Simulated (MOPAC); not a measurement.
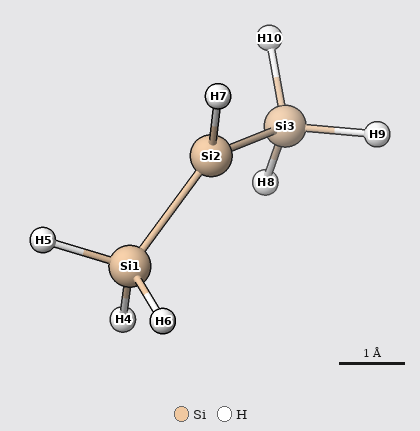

Figure 1. The structure as given in the input (ball-and-stick view, seen at a tilt; atoms are numbered from 1 in the order of the input). Bond lengths as drawn: H–Si 1.46 to 1.47 Å and Si–Si 2.16 Å.

# Si₃H₇ (charge +1): geometry relaxation (part 1 of 4)

System: Si₃H₇, charge +1.
Method: PM7, closed shell, dispersion built in (MOPAC 23.2.5).

The geometry was optimised with PM7.

### The input (mol.mop)
```
PM7 CHARGE=1 CYCLES=300 DISP GNORM=0.05 AUX(PRECISION=9) THREADS=1
H7Si3 charge 1

Si    -1.267389 1     0.757876 1    -1.242390 1
Si     0.651812 1     0.196120 1    -0.427989 1
Si     0.985596 1    -1.059123 1     1.296838 1
H     -2.390259 1     0.105791 1    -0.564239 1
H     -1.352676 1     0.403816 1    -2.661885 1
H     -1.474162 1     2.204651 1    -1.133312 1
H      1.832174 1     0.735400 1    -1.090453 1
H     -0.238328 1    -1.701086 1     1.782522 1
H      1.538610 1    -0.278672 1     2.407266 1
H      1.941009 1    -2.126090 1     0.986315 1
```

Launch command:
```bash
mopac mol.mop
```

### The program's output
```
MOPAC v23.2.5
PM7 CALCULATION RESULTS

 *  PM7        - The PM7 Hamiltonian to be used
 *
 *
 *
 *                 CHARGE ON SYSTEM = +1
 *
 *
 *
 *  THREADS=1  - MULTI-THREADING NOT USED
 *  CYCLES=    - DO A MAXIMUM OF 300 STEPS
 *  GNORM      - EXIT WHEN GRADIENT NORM DROPS BELOW 0.050
 *  AUX        - OUTPUT AUXILIARY INFORMATION
 *  DISP       - PRINT DISPERSION AND HYDROGEN BOND ENERGIES
PM7 CHARGE=1 CYCLES=300 DISP GNORM=0.05 AUX(PRECISION=9) THREADS=1
 H7Si3 charge 1

   ATOM   CHEMICAL          X               Y               Z
  NUMBER   SYMBOL      (ANGSTROMS)     (ANGSTROMS)     (ANGSTROMS)

     1      Si         -1.26738900  *   0.75787600  *  -1.24239000  *
     2      Si          0.65181200  *   0.19612000  *  -0.42798900  *
     3      Si          0.98559600  *  -1.05912300  *   1.29683800  *
     4       H         -2.39025900  *   0.10579100  *  -0.56423900  *
     5       H         -1.35267600  *   0.40381600  *  -2.66188500  *
     6       H         -1.47416200  *   2.20465100  *  -1.13331200  *
     7       H          1.83217400  *   0.73540000  *  -1.09045300  *
     8       H         -0.23832800  *  -1.70108600  *   1.78252200  *
     9       H          1.53861000  *  -0.27867200  *   2.40726600  *
    10       H          1.94100900  *  -2.12609000  *   0.98631500  *

          CARTESIAN COORDINATES

    NO.       ATOM           X           Y           Z

     1        Si         -1.2674      0.7579     -1.2424
     2        Si          0.6518      0.1961     -0.4280
     3        Si          0.9856     -1.0591      1.2968
     4         H         -2.3903      0.1058     -0.5642
     5         H         -1.3527      0.4038     -2.6619
     6         H         -1.4742      2.2047     -1.1333
     7         H          1.8322      0.7354     -1.0905
     8         H         -0.2383     -1.7011      1.7825
     9         H          1.5386     -0.2787      2.4073
    10         H          1.9410     -2.1261      0.9863

           Empirical Formula: H7 Si3  =    10 atoms

      MOLECULAR POINT GROUP   :   Cs

      RHF CALCULATION, NO. OF DOUBLY OCCUPIED LEVELS = 9

          Geometry optimization using EF

          DIAGONAL MATRIX USED AS START HESSIAN
```

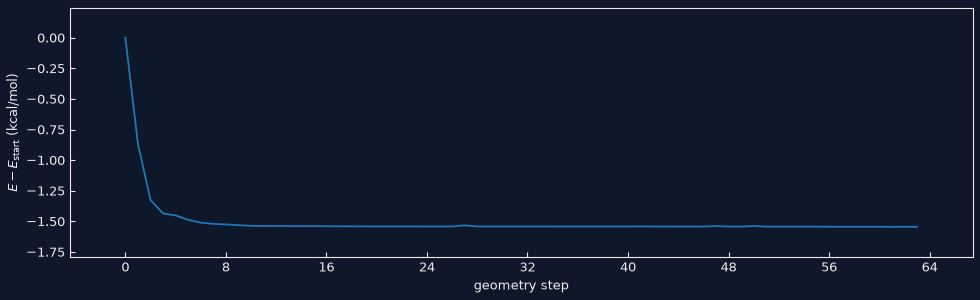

Figure 2. Progress of the relaxation, step by step (steps are counted from 0).

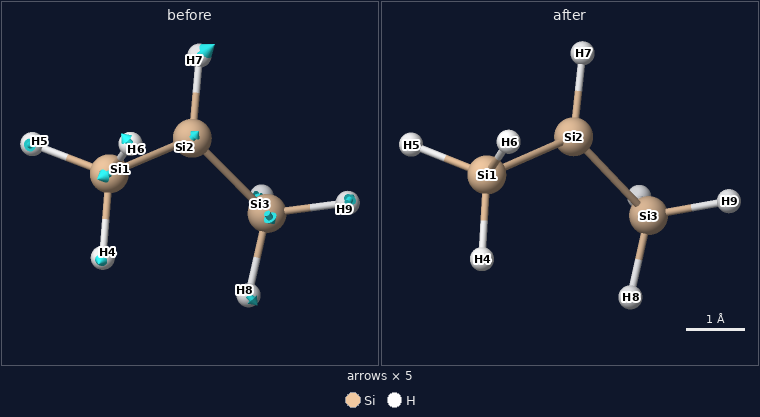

Figure 3. Before (left) and after (right) the relaxation, at one scale (ball-and-stick view, seen at a tilt). The teal arrows give the displacements, magnified 5 times. The energy falls by 1.54 kcal/mol in 63 geometry steps. Largest force component: 0.77 eV/Å at the start, 0.00085 eV/Å at the end. The atom that moves furthest after the best rigid fit is H7 (0.081 Å). Largest moves by element: H 0.081 Å, Si 0.060 Å. Among the contacts that change: Si1–Si2 2.159 → 2.229 Å. Among the angles that change: Si2–Si1–H5 110.7° → 108.1°, Si2–Si3–H10 110.8° → 108.6°. (Atoms are counted from 1 in the order of the input.)

```
 CYCLE:     1 TIME:   0.008 TIME LEFT:  2.00D  GRAD.:    30.337 HEAT:  231.1362
 CYCLE:     2 TIME:   0.008 TIME LEFT:  2.00D  GRAD.:    24.432 HEAT:  230.2702
 CYCLE:     3 TIME:   0.004 TIME LEFT:  2.00D  GRAD.:    13.204 HEAT:  229.8117
 CYCLE:     4 TIME:   0.008 TIME LEFT:  2.00D  GRAD.:     6.111 HEAT:  229.7005
 CYCLE:     5 TIME:   0.004 TIME LEFT:  2.00D  GRAD.:     6.988 HEAT:  229.6846
 CYCLE:     6 TIME:   0.004 TIME LEFT:  2.00D  GRAD.:     3.752 HEAT:  229.6486
 CYCLE:     7 TIME:   0.008 TIME LEFT:  2.00D  GRAD.:     2.241 HEAT:  229.6257
 CYCLE:     8 TIME:   0.004 TIME LEFT:  2.00D  GRAD.:     1.933 HEAT:  229.6155
 CYCLE:     9 TIME:   0.004 TIME LEFT:  2.00D  GRAD.:     1.272 HEAT:  229.6108
 CYCLE:    10 TIME:   0.008 TIME LEFT:  2.00D  GRAD.:     1.325 HEAT:  229.6050
 CYCLE:    11 TIME:   0.004 TIME LEFT:  2.00D  GRAD.:     1.158 HEAT:  229.5996
 CYCLE:    12 TIME:   0.008 TIME LEFT:  2.00D  GRAD.:     0.576 HEAT:  229.5982
 CYCLE:    13 TIME:   0.004 TIME LEFT:  2.00D  GRAD.:     0.349 HEAT:  229.5977
 CYCLE:    14 TIME:   0.004 TIME LEFT:  2.00D  GRAD.:     0.398 HEAT:  229.5973
 CYCLE:    15 TIME:   0.004 TIME LEFT:  2.00D  GRAD.:     0.414 HEAT:  229.5970
 CYCLE:    16 TIME:   0.008 TIME LEFT:  2.00D  GRAD.:     0.365 HEAT:  229.5966
 CYCLE:    17 TIME:   0.004 TIME LEFT:  2.00D  GRAD.:     0.348 HEAT:  229.5965
 CYCLE:    18 TIME:   0.008 TIME LEFT:  2.00D  GRAD.:     0.684 HEAT:  229.5957
 CYCLE:    19 TIME:   0.004 TIME LEFT:  2.00D  GRAD.:     0.487 HEAT:  229.5953
 CYCLE:    20 TIME:   0.004 TIME LEFT:  2.00D  GRAD.:     0.414 HEAT:  229.5949
 CYCLE:    21 TIME:   0.008 TIME LEFT:  2.00D  GRAD.:     0.285 HEAT:  229.5948
 CYCLE:    22 TIME:   0.004 TIME LEFT:  2.00D  GRAD.:     0.153 HEAT:  229.5946
 CYCLE:    23 TIME:   0.004 TIME LEFT:  2.00D  GRAD.:     0.124 HEAT:  229.5945
 CYCLE:    24 TIME:   0.008 TIME LEFT:  2.00D  GRAD.:     0.149 HEAT:  229.5945
 CYCLE:    25 TIME:   0.004 TIME LEFT:  2.00D  GRAD.:     0.106 HEAT:  229.5944
 CYCLE:    26 TIME:   0.004 TIME LEFT:  2.00D  GRAD.:     0.075 HEAT:  229.5944
 CYCLE:    27 TIME:   0.008 TIME LEFT:  2.00D  GRAD.:     0.076 HEAT:  229.5943
 CYCLE:    28 TIME:   0.016 TIME LEFT:  2.00D  GRAD.:     0.658 HEAT:  229.6034
 CYCLE:    29 TIME:   0.008 TIME LEFT:  2.00D  GRAD.:     0.079 HEAT:  229.5942
 CYCLE:    30 TIME:   0.004 TIME LEFT:  2.00D  GRAD.:     0.097 HEAT:  229.5943
 CYCLE:    31 TIME:   0.008 TIME LEFT:  2.00D  GRAD.:     0.085 HEAT:  229.5942
 CYCLE:    32 TIME:   0.004 TIME LEFT:  2.00D  GRAD.:     0.069 HEAT:  229.5944
 CYCLE:    33 TIME:   0.004 TIME LEFT:  2.00D  GRAD.:     0.057 HEAT:  229.5942
 CYCLE:    34 TIME:   0.008 TIME LEFT:  2.00D  GRAD.:     0.068 HEAT:  229.5942
 CYCLE:    35 TIME:   0.004 TIME LEFT:  2.00D  GRAD.:     0.060 HEAT:  229.5942
 CYCLE:    36 TIME:   0.004 TIME LEFT:  2.00D  GRAD.:     0.082 HEAT:  229.5941
 CYCLE:    37 TIME:   0.004 TIME LEFT:  2.00D  GRAD.:     0.068 HEAT:  229.5941
 CYCLE:    38 TIME:   0.008 TIME LEFT:  2.00D  GRAD.:     0.073 HEAT:  229.5941
 CYCLE:    39 TIME:   0.004 TIME LEFT:  2.00D  GRAD.:     0.085 HEAT:  229.5941
 CYCLE:    40 TIME:   0.004 TIME LEFT:  2.00D  GRAD.:     0.140 HEAT:  229.5941
 CYCLE:    41 TIME:   0.008 TIME LEFT:  2.00D  GRAD.:     0.118 HEAT:  229.5940
 CYCLE:    42 TIME:   0.004 TIME LEFT:  2.00D  GRAD.:     0.351 HEAT:  229.5950
 CYCLE:    43 TIME:   0.004 TIME LEFT:  2.00D  GRAD.:     0.086 HEAT:  229.5940
 CYCLE:    44 TIME:   0.008 TIME LEFT:  2.00D  GRAD.:     0.084 HEAT:  229.5939
 CYCLE:    45 TIME:   0.004 TIME LEFT:  2.00D  GRAD.:     0.129 HEAT:  229.5939
 CYCLE:    46 TIME:   0.004 TIME LEFT:  2.00D  GRAD.:     0.168 HEAT:  229.5938
 CYCLE:    47 TIME:   0.008 TIME LEFT:  2.00D  GRAD.:     0.249 HEAT:  229.5937
 CYCLE:    48 TIME:   0.008 TIME LEFT:  2.00D  GRAD.:     1.059 HEAT:  229.5978
 CYCLE:    49 TIME:   0.004 TIME LEFT:  2.00D  GRAD.:     0.296 HEAT:  229.5937
 CYCLE:    50 TIME:   0.008 TIME LEFT:  2.00D  GRAD.:     0.277 HEAT:  229.5936
 CYCLE:    51 TIME:   0.020 TIME LEFT:  2.00D  GRAD.:     1.562 HEAT:  229.5982
 CYCLE:    52 TIME:   0.004 TIME LEFT:  2.00D  GRAD.:     0.228 HEAT:  229.5930
 CYCLE:    53 TIME:   0.008 TIME LEFT:  2.00D  GRAD.:     0.243 HEAT:  229.5931
 CYCLE:    54 TIME:   0.004 TIME LEFT:  2.00D  GRAD.:     0.168 HEAT:  229.5929
 CYCLE:    55 TIME:   0.004 TIME LEFT:  2.00D  GRAD.:     0.187 HEAT:  229.5928
 CYCLE:    56 TIME:   0.008 TIME LEFT:  2.00D  GRAD.:     0.152 HEAT:  229.5928
 CYCLE:    57 TIME:   0.004 TIME LEFT:  2.00D  GRAD.:     0.392 HEAT:  229.5922
 CYCLE:    58 TIME:   0.008 TIME LEFT:  2.00D  GRAD.:     0.115 HEAT:  229.5921
 CYCLE:    59 TIME:   0.004 TIME LEFT:  2.00D  GRAD.:     0.055 HEAT:  229.5921
 CYCLE:    60 TIME:   0.008 TIME LEFT:  2.00D  GRAD.:     0.062 HEAT:  229.5920
 CYCLE:    61 TIME:   0.004 TIME LEFT:  2.00D  GRAD.:     0.065 HEAT:  229.5918
 CYCLE:    62 TIME:   0.004 TIME LEFT:  2.00D  GRAD.:     0.096 HEAT:  229.5914
 CYCLE:    63 TIME:   0.008 TIME LEFT:  2.00D  GRAD.:     0.051 HEAT:  229.5916
 CYCLE:    64 TIME:   0.004 TIME LEFT:  2.00D  GRAD.:     0.046 HEAT:  229.5916

     GRADIENT =  0.04574 IS LESS THAN CUTOFF =  0.05000

 -------------------------------------------------------------------------------
 PM7 CHARGE=1 CYCLES=300 DISP GNORM=0.05 AUX(PRECISION=9) THREADS=1
 H7Si3 charge 1

     GEOMETRY OPTIMISED USING EIGENVECTOR FOLLOWING (EF).
     SCF FIELD WAS ACHIEVED

                              PM7 CALCULATION

          FINAL HEAT OF FORMATION =        229.59155 KCAL/MOL =     960.61105 KJ/MOL

          TOTAL ENERGY            =      -8956.93304 KCAL/MOL = ELECTRONIC ENERGY + CORE-CORE REPULSION
          ENERGY OF ATOMS         =       9186.64656 KCAL/MOL
                              SUM =        229.71352 KCAL/MOL
          DISPERSION ENERGY       =         -0.12197 KCAL/MOL
                              SUM =        229.59155 KCAL/MOL = FINAL HEAT OF FORMATION

          TOTAL ENERGY            =       -388.40938 EV
          ELECTRONIC ENERGY       =      -1135.68550 EV
          CORE-CORE REPULSION     =        747.27612 EV
          COSMO AREA              =        150.40 SQUARE ANGSTROMS
          COSMO VOLUME            =        150.01 CUBIC ANGSTROMS

          GRADIENT NORM           =          0.04574          =       0.01446 PER ATOM
          IONIZATION POTENTIAL    =         16.317268 EV
          HOMO LUMO ENERGIES (EV) =        -16.317 -7.341
          NO. OF FILLED LEVELS    =          9
          MOLECULAR WEIGHT        =         91.3118         POINT GROUP:  C2

          MOLECULAR DIMENSIONS (Angstroms)

            Atom       Atom       Distance
            H    10    H     6     5.95029
            H     9    H     5     4.36523
            H     7    H     4     3.95901

          SCF CALCULATIONS        =         69

          WALL-CLOCK TIME         =      0.387 SECONDS
          COMPUTATION TIME        =      0.387 SECONDS

   ATOM   CHEMICAL          X               Y               Z
  NUMBER   SYMBOL      (ANGSTROMS)     (ANGSTROMS)     (ANGSTROMS)

     1      Si         -1.31540668  *   0.76731239  *  -1.27060490  *
     2      Si          0.67564014  *   0.22577719  *  -0.42795032  *
     3      Si          0.99813811  *  -1.10009163  *   1.33425532  *
     4       H         -2.43056293  *   0.13200115  *  -0.56086359  *
     5       H         -1.34333452  *   0.35255910  *  -2.67980756  *
     6       H         -1.46089966  *   2.22708440  *  -1.18864619  *
     7       H          1.86480448  *   0.79788360  *  -1.07519322  *
     8       H         -0.24284202  *  -1.70382990  *   1.83064601  *
     9       H          1.59814503  *  -0.28483811  *   2.39955935  *
    10       H          1.93254169  *  -2.16715225  *   0.95173761  *

                             CARTESIAN COORDINATES

   1   Si       -1.315406681     0.767312389    -1.270604903
   2   Si        0.675640141     0.225777186    -0.427950319
   3   Si        0.998138109    -1.100091633     1.334255320
   4    H       -2.430562934     0.132001154    -0.560863593
   5    H       -1.343334520     0.352559100    -2.679807559
   6    H       -1.460899660     2.227084396    -1.188646188
   7    H        1.864804476     0.797883596    -1.075193221
   8    H       -0.242842022    -1.703829897     1.830646015
   9    H        1.598145035    -0.284838110     2.399559345
  10    H        1.932541686    -2.167152249     0.951737612

           Empirical Formula: H7 Si3  =    10 atoms

      MOLECULAR POINT GROUP   :   C2

                  EIGENVALUES
 -27.02026 -22.99733 -20.26268 -17.69036 -17.42045 -17.37804 -17.32582 -17.07793
 -16.31727  -7.34059  -5.07793  -4.38070  -2.31237  -2.30527  -2.28377  -2.24622
  -1.38500   2.73243   3.04648  12.61274  12.79088  13.38775  13.88191  14.13102
  15.00909  15.28130  15.61598  15.74074  16.07608  16.58400  17.00015  17.57743
  17.73360  17.75527

              NET ATOMIC CHARGES AND DIPOLE CONTRIBUTIONS

  ATOM NO.   TYPE          CHARGE      No. of ELECS.   s-Pop       p-Pop       d-Pop
    1         Si           0.045702        3.9543     0.91728     2.94891     0.08811
    2         Si           0.334267        3.6657     1.10061     2.49166     0.07346
    3         Si           0.045717        3.9543     0.91728     2.94889     0.08811
    4          H           0.072037        0.9280     0.92796
    5          H           0.077781        0.9222     0.92222
    6          H           0.077610        0.9224     0.92239
    7          H           0.119463        0.8805     0.88054
    8          H           0.072040        0.9280     0.92796
    9          H           0.077361        0.9226     0.92264
   10          H           0.078022        0.9220     0.92198
 DIPOLE           X         Y         Z       TOTAL
 POINT-CHG.     0.907     0.440    -0.491     1.121
 HYBRID         0.460     0.199    -0.264     0.567
 SUM            1.367     0.639    -0.756     1.688

          ATOMIC ORBITAL ELECTRON POPULATIONS

     Atom    s        px        py        pz      x^2-y^2     xz        z^2       yz        xy
    1 Si   0.91728   0.85858   1.05877   1.03156   0.02716   0.01733   0.02224   0.01053   0.01086
    2 Si   1.10061   1.20740   0.48953   0.79473   0.01365   0.01983   0.01282   0.01149   0.01568
    3 Si   0.91728   1.07256   0.98159   0.89475   0.00828   0.01598   0.00943   0.02908   0.02535
    4  H   0.92796
    5  H   0.92222
    6  H   0.92239
    7  H   0.88054
    8  H   0.92796
    9  H   0.92264
   10  H   0.92198

 *                    *
 * JOB ENDED NORMALLY *
 *                    *

 TOTAL JOB TIME:             0.39 SECONDS

 == MOPAC DONE ==
```

### Trajectory as extended XYZ (Å, eV, eV/Å), 64 frames, from step=0 to step=63
```
10
Properties=species:S:1:pos:R:3:forces:R:3 step=0 energy=10.02301
Si   -1.2674    0.7579   -1.2424   -0.7651   0.1315  -0.2382
Si    0.6518    0.1961   -0.4280    0.3306   0.1755  -0.1704
Si    0.9856   -1.0591    1.2968    0.0239  -0.5167   0.6271
H    -2.3903    0.1058   -0.5642   -0.0766  -0.0533   0.0594
H    -1.3527    0.4038   -2.6619    0.0801  -0.0525  -0.1134
H    -1.4742    2.2047   -1.1333    0.0801   0.1251   0.0437
H     1.8322    0.7354   -1.0905    0.2862   0.1320  -0.1603
H    -0.2383   -1.7011    1.7825   -0.0997  -0.0385   0.0286
H     1.5386   -0.2787    2.4073    0.0493   0.1489   0.0221
H     1.9410   -2.1261    0.9863    0.0912  -0.0519  -0.0985
10
Properties=species:S:1:pos:R:3:forces:R:3 step=1 energy=9.98546
Si   -1.2860    0.7658   -1.2565   -0.4905  -0.0135  -0.0477
Si    0.6608    0.2119   -0.4523    0.1519  -0.1824   0.3229
Si    0.9928   -1.0850    1.3417    0.0271   0.0027  -0.4207
H    -2.3917    0.1016   -0.5560   -0.0364  -0.0173  -0.0029
H    -1.3511    0.4035   -2.6735    0.0225  -0.0275  -0.1179
H    -1.4733    2.2104   -1.1209    0.0320   0.1505   0.0084
H     1.8386    0.7451   -1.1091    0.3342   0.1382  -0.1698
H    -0.2389   -1.7052    1.7796   -0.3127  -0.1739   0.1590
H     1.5408   -0.2730    2.4067    0.1567   0.2354   0.2856
H     1.9449   -2.1274    0.9655    0.1151  -0.1122  -0.0168
10
Properties=species:S:1:pos:R:3:forces:R:3 step=2 energy=9.96558
Si   -1.3057    0.7728   -1.2727   -0.1271  -0.0926   0.1084
Si    0.6719    0.2104   -0.4371    0.2097   0.0746  -0.1014
Si    0.9982   -1.0942    1.3424   -0.0103   0.3013   0.1210
H    -2.3932    0.1009   -0.5479   -0.0252   0.0163  -0.0700
H    -1.3496    0.4007   -2.6926   -0.0044   0.0137   0.0048
H    -1.4706    2.2214   -1.1172    0.0109   0.0607  -0.0310
H     1.8504    0.7542   -1.1431   -0.0663  -0.0598   0.1069
H    -0.2462   -1.7119    1.8016   -0.0441  -0.0527   0.0394
H     1.5463   -0.2571    2.4367   -0.0552  -0.1497  -0.1967
H     1.9492   -2.1333    0.9562    0.1120  -0.1118   0.0184
10
Properties=species:S:1:pos:R:3:forces:R:3 step=3 energy=9.96076
Si   -1.3076    0.7705   -1.2674    0.0031   0.0393  -0.1058
Si    0.6762    0.2098   -0.4388    0.0370   0.0319  -0.0334
Si    0.9959   -1.0888    1.3413   -0.0452  -0.0572  -0.0415
H    -2.3936    0.1015   -0.5574   -0.1394  -0.0577   0.0270
H    -1.3491    0.4020   -2.6949    0.0032   0.0354   0.1076
H    -1.4701    2.2246   -1.1197    0.0178  -0.0188  -0.0247
H     1.8502    0.7524   -1.1330    0.0619   0.0031   0.0155
H    -0.2485   -1.7161    1.8050    0.0308   0.0027   0.0019
H     1.5451   -0.2632    2.4235    0.0344   0.0028   0.0011
H     1.9512   -2.1392    0.9572   -0.0036   0.0185   0.0524
10
Properties=species:S:1:pos:R:3:forces:R:3 step=4 energy=9.96007
Si   -1.3083    0.7705   -1.2693   -0.0332   0.0525   0.1738
Si    0.6778    0.2108   -0.4395   -0.0235   0.0030  -0.0009
Si    0.9952   -1.0890    1.3397   -0.0633  -0.0748  -0.0348
H    -2.3967    0.0992   -0.5552   -0.0745  -0.0160  -0.0106
H    -1.3492    0.4036   -2.6825   -0.0076  -0.0284  -0.1411
H    -1.4697    2.2243   -1.1217    0.0132  -0.0109  -0.0201
H     1.8512    0.7519   -1.1282    0.1095   0.0295  -0.0188
H    -0.2481   -1.7169    1.8071    0.0351   0.0104  -0.0077
H     1.5457   -0.2647    2.4201    0.0412   0.0264   0.0244
H     1.9517   -2.1398    0.9635    0.0030   0.0081   0.0357
10
Properties=species:S:1:pos:R:3:forces:R:3 step=5 energy=9.95851
Si   -1.3090    0.7709   -1.2662   -0.0453  -0.0191   0.0350
Si    0.6791    0.2122   -0.4419   -0.0313  -0.0201   0.0293
Si    0.9940   -1.0906    1.3389   -0.0300   0.0120   0.0050
H    -2.3996    0.0967   -0.5557   -0.0506   0.0005  -0.0181
H    -1.3490    0.4032   -2.6868   -0.0033  -0.0011  -0.0139
H    -1.4693    2.2236   -1.1260    0.0047   0.0206  -0.0072
H     1.8538    0.7530   -1.1277    0.1104   0.0328  -0.0236
H    -0.2473   -1.7169    1.8076    0.0055  -0.0017  -0.0020
H     1.5467   -0.2638    2.4210    0.0133  -0.0014  -0.0205
H     1.9522   -2.1393    0.9706    0.0266  -0.0225   0.0161
10
Properties=species:S:1:pos:R:3:forces:R:3 step=6 energy=9.95751
Si   -1.3112    0.7711   -1.2640   -0.0196  -0.0304  -0.0315
Si    0.6812    0.2130   -0.4419    0.0111   0.0069  -0.0164
Si    0.9929   -1.0916    1.3382   -0.0022   0.0067  -0.0134
H    -2.4041    0.0944   -0.5589   -0.0384   0.0111  -0.0145
H    -1.3487    0.4037   -2.6883   -0.0003   0.0088   0.0430
H    -1.4683    2.2251   -1.1308   -0.0011   0.0094   0.0030
H     1.8599    0.7559   -1.1304    0.0291  -0.0030   0.0220
H    -0.2467   -1.7176    1.8084   -0.0112  -0.0055   0.0011
H     1.5481   -0.2637    2.4166    0.0142   0.0146   0.0003
H     1.9539   -2.1412    0.9786    0.0184  -0.0187   0.0062
10
Properties=species:S:1:pos:R:3:forces:R:3 step=7 energy=9.95707
Si   -1.3132    0.7706   -1.2618    0.0114  -0.0005  -0.0377
Si    0.6836    0.2143   -0.4442   -0.0133  -0.0122   0.0068
Si    0.9915   -1.0924    1.3370    0.0331   0.0136   0.0078
H    -2.4087    0.0932   -0.5627   -0.0361   0.0117   0.0002
H    -1.3484    0.4044   -2.6854   -0.0009   0.0007   0.0217
H    -1.4675    2.2265   -1.1344   -0.0050  -0.0112   0.0114
H     1.8650    0.7574   -1.1273    0.0245   0.0006   0.0157
H    -0.2467   -1.7185    1.8101   -0.0156  -0.0012  -0.0042
H     1.5497   -0.2627    2.4146   -0.0029   0.0055  -0.0184
H     1.9556   -2.1435    0.9870    0.0047  -0.0071  -0.0032
```
